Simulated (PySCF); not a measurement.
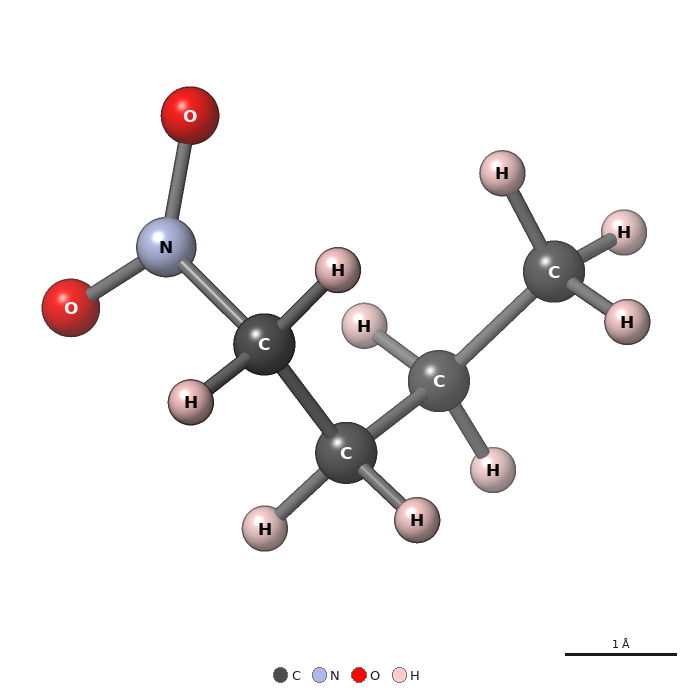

Distant atoms are faded towards the background colour. Computed geometry: PBE0-D3(BJ)/def2-SVP optimisation. No frequency run is at hand to confirm it as a minimum. Masses are those of the most abundant isotopes; constants are for the rigid equilibrium geometry.

Classify the rotor and give the rotational constants (MHz).

Answer. An asymmetric top (C1): A = 4228, B = 1853, C = 1607 MHz. Ray's parameter κ is −0.81, nearer the prolate limit.

The PBE0-D3(BJ)/def2-SVP geometry optimisation behind this (16 atoms in its input) needed 57 s of wall time on one thread of Intel Xeon 6975P-C, with a peak memory of 0.63 GiB. The host was shared with other jobs.
